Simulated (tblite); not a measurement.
# Run report: C₃H₁₀O₃Si, geometry relaxation (part 1 of 2)

C₃H₁₀O₃Si, SMILES CO[SiH2]OCCO, computed with GFN2-xTB geometry optimisation, gas phase (tblite 0.8.0).

It belongs to a series of runs on one base structure; here: H on C replaced by CH2OH.

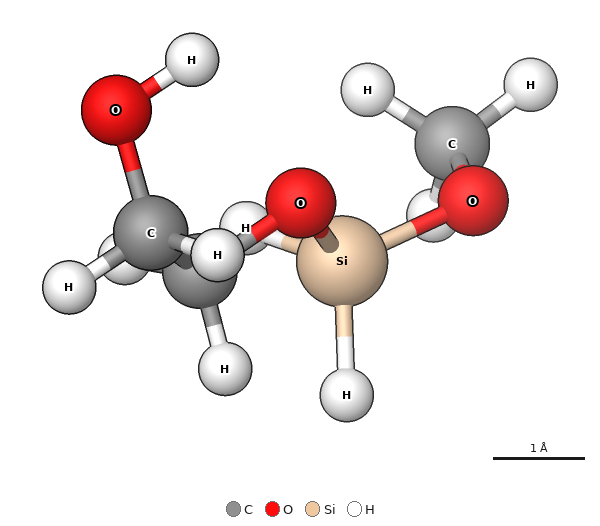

*The input geometry (ball-and-stick view, seen at a tilt).*

Bond lengths as drawn: C–C 1.52 Å, C–H 1.10 to 1.13 Å, C–O 1.39 to 1.40 Å, H–O 1.00 Å, H–Si 1.49 Å and O–Si 1.68 to 1.75 Å.

The input:
```
{"job": {"kind": "relax", "xc": "GFN2-xTB", "basis": "xTB"}, "charge": 0, "multiplicity": 1}
C      3.273900     0.642100     0.164700
O      2.365900     0.095600     1.068800
Si     1.068900    -0.550000     0.214300
O     -0.444100     0.183300     0.688600
C     -1.424200    -0.549000     0.021400
C     -2.824800    -0.051600     0.316900
O     -2.994100     1.293700    -0.039400
H      4.048700     1.278600     0.673100
H      2.706400     1.231400    -0.579800
H      3.749600    -0.193000    -0.403100
H      1.306500    -0.254400    -1.224900
H      0.862600    -2.004300     0.433400
H     -1.278000    -0.458400    -1.079700
H     -1.282100    -1.623700     0.273400
H     -3.528700    -0.645300    -0.281000
H     -3.097600    -0.237800     1.394000
H     -2.515700     1.854900     0.635900
```

The first line tells a small driver script what to run in tblite; the rest is the geometry in Å.

Run as:
```bash
OMP_NUM_THREADS=1 python <driver script> task.json out
```

Output:
```
step      E/eV     max force
  0    -693.90991    2.805
  1    -694.18576    1.623
  2    -694.29261    0.969
  3    -694.33110    0.603
  4    -694.39715    0.578
  5    -694.42118    0.596
  6    -694.52337    0.588
  7    -694.55419    0.505
  8    -694.59773    0.415
  9    -694.63258    0.587
 10    -694.66522    0.539
 11    -694.69270    0.347
 12    -694.71787    0.319
 13    -694.74008    0.407
 14    -694.76498    0.487
 15    -694.78644    0.371
 16    -694.80161    0.241
 17    -694.81312    0.269
 18    -694.82525    0.337
 19    -694.83952    0.406
 20    -694.85477    0.287
 21    -694.86868    0.208
 22    -694.87867    0.291
 23    -694.88952    0.341
 24    -694.90360    0.263
 25    -694.91377    0.249
 26    -694.92258    0.229
 27    -694.93053    0.283
 28    -694.93958    0.248
 29    -694.95066    0.228
 30    -694.95817    0.171
 31    -694.96232    0.146
 32    -694.96688    0.142
 33    -694.97058    0.134
 34    -694.97428    0.134
 35    -694.97690    0.113
 36    -694.97883    0.096
 37    -694.98046    0.116
 38    -694.98220    0.101
 39    -694.98407    0.102
 40    -694.98548    0.105
 41    -694.98704    0.103
 42    -694.98911    0.108
 43    -694.99154    0.114
 44    -694.99372    0.100
 45    -694.99526    0.074
 46    -694.99632    0.073
 47    -694.99721    0.075
 48    -694.99796    0.066
 49    -694.99858    0.064
 50    -694.99920    0.073
 51    -694.99980    0.059
 52    -695.00031    0.045
 53    -695.00064    0.032
 54    -695.00080    0.029
 55    -695.00093    0.026
 56    -695.00109    0.028
 57    -695.00127    0.029
 58    -695.00145    0.028
 59    -695.00158    0.023
 60    -695.00169    0.027
 61    -695.00181    0.027
 62    -695.00195    0.024
 63    -695.00210    0.026
 64    -695.00222    0.022
 65    -695.00231    0.022
 66    -695.00241    0.024
 67    -695.00257    0.030
 68    -695.00277    0.037
 69    -695.00298    0.031
 70    -695.00316    0.030
 71    -695.00332    0.027
 72    -695.00348    0.030
 73    -695.00364    0.029
 74    -695.00378    0.030
 75    -695.00390    0.033
 76    -695.00407    0.033
 77    -695.00430    0.036
 78    -695.00456    0.040
 79    -695.00477    0.034
 80    -695.00493    0.032
 81    -695.00510    0.029
 82    -695.00535    0.047
 83    -695.00576    0.071
 84    -695.00631    0.077
 85    -695.00683    0.052
 86    -695.00716    0.041
 87    -695.00732    0.037
 88    -695.00746    0.039
 89    -695.00760    0.032
 90    -695.00791    0.027
 91    -695.00806    0.031
 92    -695.00833    0.031
 93    -695.00853    0.030
 94    -695.00878    0.030
 95    -695.00901    0.028
 96    -695.00923    0.028
 97    -695.00941    0.033
 98    -695.00959    0.035
 99    -695.00979    0.034
100    -695.01001    0.042
101    -695.01025    0.043
102    -695.01048    0.106
103    -695.01094    0.060
104    -695.01166    0.037
105    -695.01220    0.056
106    -695.01272    0.064
107    -695.01341    0.072
108    -695.01424    0.068
109    -695.01518    0.075
110    -695.01593    0.069
111    -695.01645    0.046
112    -695.01677    0.052
113    -695.01710    0.052
114    -695.01731    0.036
115    -695.01749    0.019
116    -695.01758    0.019
117    -695.01763    0.019
118    -695.01768    0.014
119    -695.01774    0.018
120    -695.01779    0.017
121    -695.01784    0.016
122    -695.01789    0.022
123    -695.01795    0.018
124    -695.01801    0.021
125    -695.01806    0.021
126    -695.01809    0.012
127    -695.01812    0.010
```

Trajectory as extended XYZ (Å, eV, eV/Å), 28 of the 128 frames kept, from step=0 to step=127:
```
17
Properties=species:S:1:pos:R:3:forces:R:3 step=0 energy=-693.90991
C     3.2739    0.6421    0.1647    0.8930   0.3490  -0.6170
O     2.3659    0.0956    1.0688   -1.6270  -0.6480  -0.8590
Si    1.0689   -0.5500    0.2143   -0.9680   1.0900   1.4030
O    -0.4441    0.1833    0.6886    2.4490  -1.1510  -0.7400
C    -1.4242   -0.5490    0.0214   -0.0520  -0.4900  -0.6450
C    -2.8248   -0.0516    0.3169   -0.5610  -0.2610   0.8340
O    -2.9941    1.2937   -0.0394    0.4570   0.6040   1.0780
H     4.0487    1.2786    0.6731   -0.8110  -0.7100  -0.3090
H     2.7064    1.2314   -0.5798    0.7760   0.1960   0.3170
H     3.7496   -0.1930   -0.4031    0.1190   0.6530   0.4410
H     1.3065   -0.2544   -1.2249   -0.3270  -0.1970   0.4010
H     0.8626   -2.0043    0.4334    0.4200   0.4890   0.0610
H    -1.2780   -0.4584   -1.0797   -0.0480  -0.0450   0.4600
H    -1.2821   -1.6237    0.2734   -0.5910   0.4480  -0.1300
H    -3.5287   -0.6453   -0.2810    0.0650   0.1970  -0.0430
H    -3.0976   -0.2378    1.3940    0.3030   0.2750  -0.6270
H    -2.5157    1.8549    0.6359   -0.4960  -0.7980  -1.0260
17
Properties=species:S:1:pos:R:3:forces:R:3 step=5 energy=-694.42118
C     3.2705    0.6394    0.1474    0.3420   0.2220  -0.1360
O     2.3025    0.1042    0.9981   -0.1270   0.1060   0.1460
Si    1.0452   -0.5441    0.2285   -0.2780   0.1660   0.1610
O    -0.3798    0.1147    0.6464    0.0970   0.0440   0.1830
C    -1.4265   -0.5580    0.0072   -0.1800  -0.1400  -0.1710
C    -2.8216   -0.0516    0.3381   -0.2200   0.0590   0.1540
O    -3.0189    1.2903   -0.0049    0.0060   0.2020   0.1290
H     3.9964    1.2285    0.6956    0.0200  -0.0070   0.3630
H     2.7905    1.2832   -0.5843    0.1990   0.1560  -0.1780
H     3.7909   -0.1601   -0.3796    0.0700  -0.0260  -0.0080
H     1.2562   -0.2862   -1.1767   -0.1020  -0.0440  -0.5790
H     0.9268   -1.9609    0.4507    0.2510  -0.5030   0.1980
H    -1.2842   -0.4614   -1.0712   -0.0570  -0.0410  -0.1220
H    -1.3550   -1.6176    0.2608   -0.2070  -0.1270  -0.0490
H    -3.5230   -0.6198   -0.2797   -0.0190  -0.0300   0.0470
H    -3.0741   -0.2212    1.3943    0.1330  -0.0150   0.0090
H    -2.5028    1.8326    0.6056    0.0720  -0.0210  -0.1470
17
Properties=species:S:1:pos:R:3:forces:R:3 step=9 energy=-694.63258
C     3.3187    0.6919    0.1388   -0.0760  -0.0750   0.2190
O     2.2352    0.2093    0.8915   -0.1500   0.0830  -0.1990
Si    1.0179   -0.5866    0.1957    0.3330  -0.1880  -0.4450
O    -0.4126    0.0288    0.6492   -0.0380  -0.1930  -0.0370
C    -1.4852   -0.5808   -0.0237   -0.0660  -0.0030   0.0210
C    -2.8500   -0.0256    0.3643    0.0180  -0.0510  -0.0800
O    -3.0723    1.3203    0.0591    0.0770  -0.0360  -0.0710
H     3.9581    1.1767    0.8647    0.3050   0.2410  -0.0560
H     2.9935    1.3950   -0.6361    0.0650  -0.0650   0.2020
H     3.8642   -0.1236   -0.3471   -0.1040   0.0190   0.1080
H     1.1317   -0.3672   -1.2690   -0.0580  -0.1990   0.1970
H     1.1177   -2.0232    0.5414   -0.0170   0.3260  -0.0720
H    -1.3216   -0.4810   -1.1023   -0.1550   0.0080   0.0360
H    -1.5211   -1.6499    0.2174    0.1520  -0.0080  -0.0700
H    -3.5509   -0.5970   -0.2470   -0.3130   0.0360   0.2220
H    -3.0068   -0.2108    1.4344   -0.1270  -0.0390  -0.0010
H    -2.4234    1.8358    0.5453    0.1550   0.1430   0.0260
17
Properties=species:S:1:pos:R:3:forces:R:3 step=14 energy=-694.76498
C     3.3604    0.7411    0.1966    0.0230   0.0570  -0.1180
O     2.1296    0.3532    0.7399    0.1990   0.1930   0.0460
Si    1.0437   -0.6451    0.0886   -0.1250   0.3370   0.3280
O    -0.4116   -0.1271    0.6156   -0.1070   0.0750  -0.1720
C    -1.5474   -0.6245   -0.0511   -0.0290  -0.0950  -0.0330
C    -2.8793   -0.0115    0.3947    0.0540  -0.0350   0.1310
O    -3.0584    1.3500    0.1062    0.1470  -0.1020  -0.0800
H     3.9918    1.1876    0.9758   -0.2760  -0.1590  -0.0590
H     3.2066    1.4809   -0.5957   -0.0310   0.0400   0.0910
H     3.8962   -0.0974   -0.2599   -0.0950  -0.0710   0.1870
H     1.0104   -0.5167   -1.3555    0.1420  -0.1410  -0.3620
H     1.2878   -1.9898    0.5918    0.0380  -0.1580  -0.0980
H    -1.4178   -0.4888   -1.1301   -0.0910   0.0270   0.0090
H    -1.6221   -1.6980    0.1487    0.0170  -0.1040  -0.0790
H    -3.6797   -0.5482   -0.1338    0.1290   0.1620   0.0520
H    -2.9947   -0.2073    1.4675   -0.0160   0.1170   0.1420
H    -2.3224    1.8536    0.4771    0.0220  -0.1430   0.0150
17
Properties=species:S:1:pos:R:3:forces:R:3 step=19 energy=-694.83952
C     3.3659    0.7671    0.2067   -0.1740  -0.1030   0.0820
O     2.0968    0.4500    0.6917   -0.4050  -0.0220  -0.0090
Si    1.0443   -0.6063    0.0663    0.0240  -0.2440  -0.2770
O    -0.4377   -0.1548    0.5580    0.1190   0.1340   0.1010
C    -1.5861   -0.6668   -0.0654    0.1080   0.0130   0.0000
C    -2.8762   -0.0198    0.4408   -0.0450   0.0770  -0.0430
O    -2.9959    1.3331    0.0950   -0.1010   0.0180  -0.0500
H     3.9553    1.1700    1.0235    0.0560   0.0850   0.2030
H     3.2775    1.5256   -0.5694    0.0820  -0.0140  -0.1510
H     3.8725   -0.1157   -0.1817   -0.0050  -0.0160  -0.1170
H     1.0235   -0.6272   -1.4200    0.1430   0.0530   0.2630
H     1.3534   -1.9664    0.5582   -0.0370   0.2050  -0.0700
H    -1.4983   -0.4884   -1.1397   -0.1150  -0.0220  -0.1170
H    -1.6416   -1.7477    0.0935   -0.0010  -0.0530   0.0510
H    -3.7148   -0.4981   -0.0685   -0.0360  -0.1600   0.0560
H    -2.9887   -0.1654    1.5248    0.1320   0.0300  -0.0310
H    -2.2571    1.8229    0.4628    0.2570   0.0180   0.1080
17
Properties=species:S:1:pos:R:3:forces:R:3 step=24 energy=-694.90360
C     3.3247    0.7844    0.2437    0.0310  -0.0230  -0.0360
O     1.9867    0.5587    0.5848    0.1290   0.0810  -0.0430
Si    1.0348   -0.6081    0.0044   -0.0180   0.0790   0.0390
O    -0.4454   -0.1720    0.5050   -0.0990  -0.1050  -0.1950
C    -1.6106   -0.6941   -0.0847   -0.1040   0.0630  -0.0440
C    -2.8704   -0.0117    0.4697    0.0830  -0.0430   0.0040
O    -2.9312    1.3428    0.1024    0.0240  -0.0810   0.0870
H     3.8757    1.1513    1.1170   -0.2180  -0.0490  -0.0520
H     3.3863    1.5332   -0.5518   -0.0710   0.0330   0.0700
H     3.8227   -0.1167   -0.1253   -0.1350  -0.0510   0.1080
H     1.0765   -0.7195   -1.4481    0.0100   0.1010  -0.2430
H     1.4296   -1.9103    0.5259   -0.0080  -0.1620   0.1600
H    -1.6059   -0.5019   -1.1667    0.1520  -0.0600   0.0720
H    -1.6707   -1.7835    0.0599    0.0610   0.1940   0.1050
H    -3.7445   -0.4964    0.0212    0.0500   0.0780   0.0700
H    -2.9243   -0.1142    1.5629    0.0830  -0.0560  -0.0450
H    -2.1411    1.7699    0.4562    0.0290   0.0000  -0.0580
17
Properties=species:S:1:pos:R:3:forces:R:3 step=28 energy=-694.93958
C     3.2863    0.7889    0.2555   -0.0590   0.0670  -0.0050
O     1.9214    0.6324    0.5087   -0.0010  -0.1830  -0.1360
Si    1.0323   -0.6047   -0.0357    0.1110  -0.1060  -0.1510
O    -0.4541   -0.1841    0.4413    0.1600   0.1300  -0.0150
C    -1.6304   -0.6999   -0.1081    0.1080  -0.0550   0.0040
C    -2.8495   -0.0071    0.4862   -0.0550   0.0180   0.0850
O    -2.8889    1.3458    0.1268    0.0150   0.0780   0.0360
H     3.7693    1.1301    1.1689    0.0400   0.0280   0.0840
H     3.4389    1.5377   -0.5262   -0.0790   0.0300   0.0250
H     3.7618   -0.1343   -0.0757   -0.0750  -0.0860   0.0620
H     1.1226   -0.7391   -1.5044   -0.0450   0.0610   0.1350
H     1.4631   -1.8984    0.5394   -0.1210   0.2160  -0.0130
H    -1.6413   -0.5241   -1.1864    0.0590  -0.0700  -0.1160
H    -1.6776   -1.7738    0.0744   -0.0400  -0.1700   0.0080
H    -3.7479   -0.4867    0.0948   -0.0770   0.0980  -0.0630
H    -2.8542   -0.0998    1.5762    0.0840  -0.1160   0.1610
H    -2.0590    1.7291    0.4409   -0.0240   0.0600  -0.1030
17
Properties=species:S:1:pos:R:3:forces:R:3 step=33 energy=-694.97058
C     3.2474    0.7957    0.2750   -0.0060  -0.0170   0.0290
O     1.8685    0.6693    0.4209    0.0180   0.0110   0.0610
Si    1.0355   -0.6087   -0.0979   -0.0430   0.0610  -0.0290
O    -0.4435   -0.1705    0.3712   -0.1000  -0.0510  -0.0630
C    -1.6293   -0.7184   -0.1271   -0.1010   0.0140   0.0280
C    -2.8250   -0.0028    0.5154    0.0400  -0.0330  -0.0110
O    -2.8510    1.3545    0.1637    0.0290  -0.0500   0.0850
H     3.6794    1.1197    1.2232   -0.0150   0.0190   0.0020
H     3.4635    1.5423   -0.4931    0.0260  -0.0310   0.0170
H     3.6924   -0.1568   -0.0134    0.1190   0.0530  -0.0120
H     1.1553   -0.7492   -1.5537   -0.0490  -0.0500   0.0000
H     1.4635   -1.8517    0.5539   -0.0460   0.0110  -0.0290
H    -1.6629   -0.5693   -1.2146   -0.0420  -0.0920   0.0880
H    -1.6808   -1.7942    0.0870    0.0590   0.0860  -0.0290
H    -3.7591   -0.4444    0.1550    0.0740   0.0440   0.0080
H    -2.7747   -0.1165    1.6102    0.0310  -0.0210  -0.0860
H    -1.9859    1.7131    0.4010    0.0080   0.0450  -0.0590
17
Properties=species:S:1:pos:R:3:forces:R:3 step=38 energy=-694.98220
C     3.2347    0.7996    0.2923    0.0750   0.0120   0.0190
O     1.8504    0.6881    0.3891    0.0600  -0.0450  -0.0160
Si    1.0271   -0.5962   -0.1322   -0.0220   0.0030   0.0390
O    -0.4558   -0.1722    0.3282    0.0310   0.0800  -0.0130
C    -1.6454   -0.7315   -0.1356    0.0460  -0.0040  -0.0420
C    -2.8094   -0.0019    0.5311   -0.0190   0.0260   0.0120
O    -2.8271    1.3589    0.1988   -0.0050   0.0450  -0.0210
H     3.6361    1.1229    1.2545   -0.0270   0.0180   0.0010
H     3.4907    1.5403   -0.4681   -0.0110   0.0270   0.0000
H     3.6979   -0.1499    0.0179    0.0060   0.0210   0.0270
H     1.1473   -0.7790   -1.5811   -0.0230   0.0010  -0.0320
H     1.4564   -1.8205    0.5475   -0.0160  -0.0550  -0.0140
H    -1.6998   -0.6122   -1.2212   -0.0590   0.0180  -0.0800
H    -1.6768   -1.8025    0.0860   -0.0240  -0.0330   0.0780
H    -3.7583   -0.4136    0.1864   -0.0440  -0.0480   0.0010
H    -2.7306   -0.1331    1.6189    0.0000  -0.0020   0.0320
H    -1.9443    1.7150    0.3640    0.0310  -0.0620   0.0090
17
Properties=species:S:1:pos:R:3:forces:R:3 step=42 energy=-694.98911
C     3.2409    0.8040    0.3035   -0.0640   0.0140  -0.0030
O     1.8557    0.6837    0.3741   -0.0460  -0.0280  -0.0380
Si    1.0215   -0.5915   -0.1480    0.0210  -0.0700  -0.0590
O    -0.4628   -0.1493    0.2903   -0.0170   0.0310  -0.0890
C    -1.6519   -0.7341   -0.1489   -0.0280   0.0290   0.0510
C    -2.8056    0.0016    0.5389    0.0150  -0.0380  -0.0260
O    -2.8103    1.3668    0.2166   -0.0070  -0.0760   0.0070
H     3.6028    1.1338    1.2766    0.0910   0.0300   0.0230
H     3.5013    1.5462   -0.4540    0.0230   0.0120   0.0170
H     3.7115   -0.1441    0.0417    0.0450   0.0130   0.0300
H     1.1369   -0.7902   -1.5988    0.0000   0.0230   0.0240
H     1.4371   -1.8202    0.5354   -0.0270  -0.0300  -0.0100
H    -1.7365   -0.6375   -1.2399    0.0180  -0.0130   0.1060
H    -1.6728   -1.8002    0.1113    0.0030   0.0650  -0.0350
H    -3.7622   -0.4108    0.2065    0.0280   0.0530   0.0410
H    -2.7020   -0.1428    1.6258   -0.0470   0.0430  -0.0460
H    -1.9103    1.6966    0.3456   -0.0060  -0.0580   0.0080
17
Properties=species:S:1:pos:R:3:forces:R:3 step=47 energy=-694.99721
C     3.2328    0.8120    0.3250    0.0420  -0.0090   0.0200
O     1.8482    0.6791    0.3404   -0.0010   0.0010   0.0280
Si    1.0156   -0.5946   -0.1863   -0.0270   0.0080  -0.0060
O    -0.4694   -0.1122    0.2101    0.0190  -0.0190   0.0080
C    -1.6628   -0.7360   -0.1561    0.0120  -0.0090   0.0030
C    -2.7974    0.0005    0.5536   -0.0060   0.0290   0.0370
O    -2.7796    1.3637    0.2349   -0.0260   0.0280  -0.0040
H     3.5721    1.1555    1.3047   -0.0420  -0.0080   0.0020
H     3.5184    1.5529   -0.4237    0.0110   0.0090  -0.0420
H     3.7259   -0.1335    0.0915    0.0070   0.0270   0.0040
H     1.1386   -0.8071   -1.6293    0.0400   0.0050  -0.0630
H     1.4013   -1.8224    0.5124   -0.0240  -0.0440   0.0170
H    -1.7883   -0.6738   -1.2423   -0.0130  -0.0010  -0.0140
H    -1.6562   -1.7914    0.1328    0.0340  -0.0300   0.0000
H    -3.7689   -0.3909    0.2490   -0.0100  -0.0150  -0.0320
H    -2.6766   -0.1425    1.6365   -0.0170   0.0120   0.0490
H    -1.8608    1.6527    0.3234    0.0020   0.0170  -0.0060
17
Properties=species:S:1:pos:R:3:forces:R:3 step=52 energy=-695.00031
C     3.2391    0.8127    0.3289   -0.0370   0.0050  -0.0200
O     1.8565    0.6568    0.3571   -0.0100   0.0000  -0.0120
Si    1.0135   -0.5990   -0.1959    0.0290  -0.0130  -0.0160
O    -0.4673   -0.0959    0.1932    0.0070  -0.0090   0.0000
C    -1.6601   -0.7334   -0.1503    0.0040  -0.0010  -0.0010
C    -2.7990    0.0021    0.5604    0.0040  -0.0290  -0.0210
O    -2.7824    1.3650    0.2366    0.0050  -0.0220   0.0200
H     3.5690    1.1685    1.3058    0.0220   0.0120   0.0150
H     3.5092    1.5513   -0.4299   -0.0080  -0.0020   0.0050
H     3.7463   -0.1245    0.0985    0.0160  -0.0200   0.0130
H     1.1538   -0.7959   -1.6441    0.0220   0.0070   0.0290
H     1.3609   -1.8428    0.5019   -0.0160   0.0100  -0.0300
H    -1.7997   -0.6827   -1.2365   -0.0080   0.0060   0.0100
H    -1.6308   -1.7882    0.1430   -0.0280   0.0120   0.0190
H    -3.7658   -0.3931    0.2416    0.0050  -0.0060   0.0220
H    -2.6888   -0.1375    1.6466   -0.0090   0.0070  -0.0240
H    -1.8614    1.6486    0.3196    0.0020   0.0440  -0.0090
17
Properties=species:S:1:pos:R:3:forces:R:3 step=56 energy=-695.00109
C     3.2348    0.8121    0.3309    0.0200   0.0000   0.0100
O     1.8534    0.6550    0.3567    0.0020   0.0050   0.0090
Si    1.0147   -0.5996   -0.2027   -0.0090   0.0040   0.0090
O    -0.4652   -0.0931    0.1845   -0.0030  -0.0040  -0.0100
C    -1.6582   -0.7340   -0.1499   -0.0120  -0.0010   0.0030
C    -2.7960    0.0004    0.5615    0.0050   0.0220   0.0100
O    -2.7789    1.3640    0.2402   -0.0210   0.0140  -0.0130
H     3.5644    1.1725    1.3074    0.0030   0.0020  -0.0100
H     3.5048    1.5485   -0.4296    0.0040   0.0010  -0.0060
H     3.7459   -0.1257    0.1058   -0.0060   0.0080   0.0130
H     1.1683   -0.7918   -1.6480    0.0130  -0.0010  -0.0090
H     1.3472   -1.8455    0.4945    0.0100  -0.0180  -0.0150
H    -1.8049   -0.6865   -1.2349    0.0030  -0.0100  -0.0040
H    -1.6265   -1.7864    0.1499   -0.0220  -0.0070   0.0030
H    -3.7642   -0.3944    0.2465    0.0110   0.0010  -0.0010
H    -2.6882   -0.1364    1.6473    0.0140  -0.0140   0.0090
H    -1.8585    1.6529    0.3166   -0.0110  -0.0010   0.0010
```

The GFN2-xTB geometry optimisation behind this (17 atoms in its input) took 0.69 s (wall time) on one thread of Arm Neoverse V2, with a peak memory of 0.18 GiB. The host was shared with other jobs, which can slow a run.
